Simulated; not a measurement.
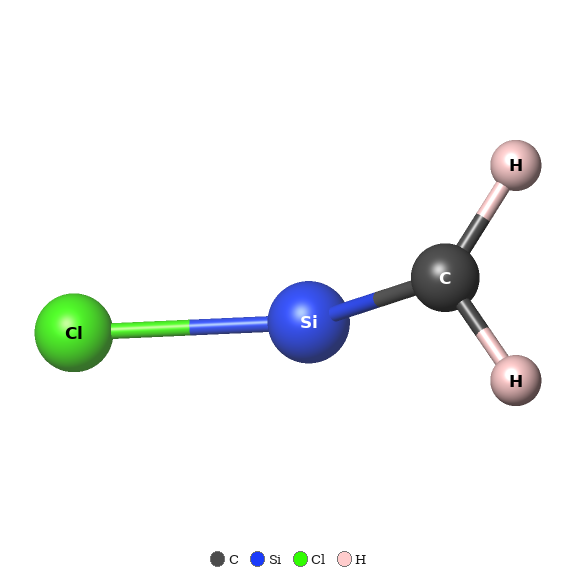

The species has charge +1 and is a spin singlet. Computed geometry: PBE0-D4/def2-TZVP optimisation. No frequency run is at hand to confirm it as a minimum. Properties computed with RKS PBE0-D4/def2-TZVPP.

Computed properties:

The species is CH₂ClSi⁺.
- HOMO energy (Kohn–Sham orbital): −13.57 eV
- LUMO energy (Kohn–Sham orbital): −9.64 eV
- HOMO–LUMO gap: 3.93 eV

Timing: the PBE0-D4/def2-TZVPP run behind this (5 atoms in its input) took 1.6 s on 2 threads of Arm Neoverse V1. The host was shared with other jobs. The program was a development build.
